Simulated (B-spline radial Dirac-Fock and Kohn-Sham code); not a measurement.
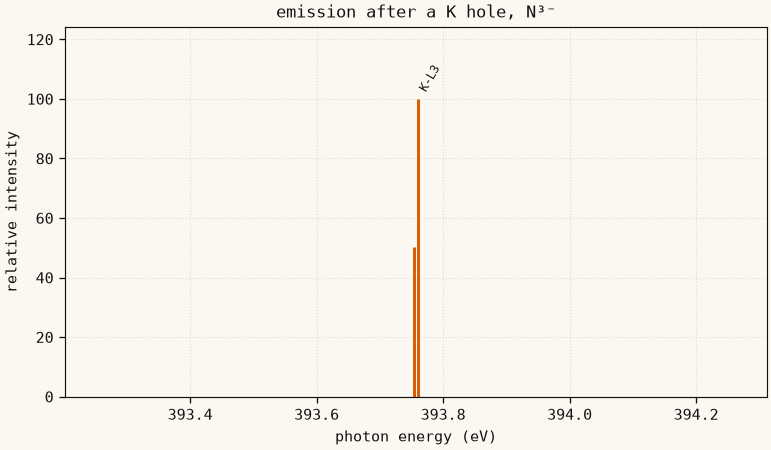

X-ray emission lines that fill a K (1s) hole, as sticks. The figure is for N³⁻, configuration [Ne], inside a Watson sphere of charge +3 and radius 1.46 Å that stands in for a crystal. The calculation used independent-particle rates on relativistic LDA orbitals of the hole state (multipoles to L = 3), energies from Dirac–Fock ΔSCF (a radial B-spline solver).

What are the natural width, lifetime and fluorescence yield of the K hole?

Width 0.123 eV, lifetime 5.37 fs, fluorescence yield 0.00457.
